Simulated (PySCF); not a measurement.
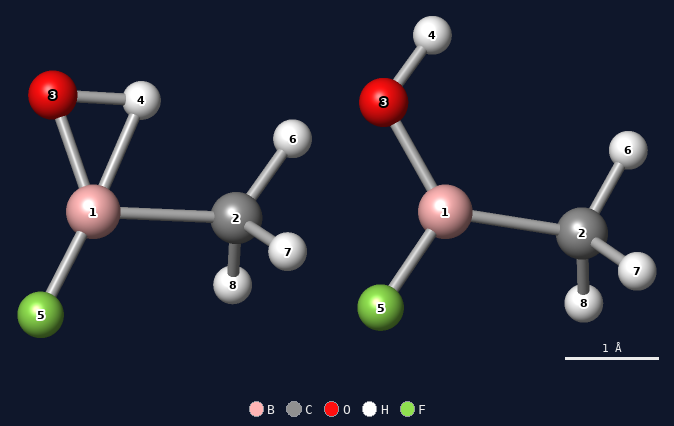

Two geometries of CH4BFO (started from a transition state, displaced along its imaginary mode), drawn at one scale. One is the start of a relaxation, the other its converged end. A ball-and-stick model, seen at a tilt.

Computed with PySCF, RKS PBE0-D4/def2-TZVP, density fitting. 

**Which geometry has the lower energy?**

The right one is the relaxed one. The atom that moves furthest after the best rigid fit is H4 (0.86 Å). By element the largest moves are H 0.86 Å, C 0.19 Å, B 0.17 Å, O 0.11 Å, F 0.09 Å. Near-neighbour distances that change, for instance: C2–H4 1.633 → 2.680 Å, B1–H4 1.382 → 1.943 Å, B1–C2 1.635 → 1.567 Å, O3–H4 1.013 → 0.959 Å. Bond angles that change, for instance: B1–O3–H4 70.5° → 113.2°, O3–B1–F5 132.7° → 115.0°, C2–B1–O3 108.6° → 126.0°. After 12 geometry steps the energy has fallen by 1.702 eV.

The PBE0-D4/def2-TZVP run behind this (8 atoms in its input) needed 84 s (wall time) on 4 threads of Arm Neoverse V2. The host was shared with other jobs, which can slow a run.
